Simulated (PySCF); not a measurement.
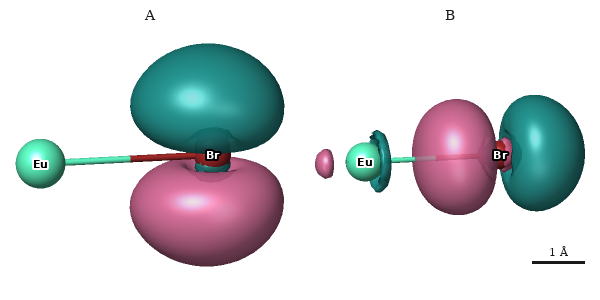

Figure 1: EuBr (multiplicity 9). Two frontier β-spin orbitals, each drawn at the value that holds 80 % of its norm (teal and pink are the two phases), in no order; of a degenerate pair one member is drawn.

All numbers below come from PBE0/ANO-RCC-VTZP, spin-free X2C-1e, Gaussian nucleus, at a bond length of 2.718 Å (PySCF 2.14.0).

Question: Label each orbital by symmetry, say whether it is occupied, and order them by energy.

Answer: Orbital B: σ, occupied in this spin, −7.80 eV; mainly on Br (90 %).
Orbital A: π, occupied in this spin, −7.38 eV; mainly on Br (95 %).
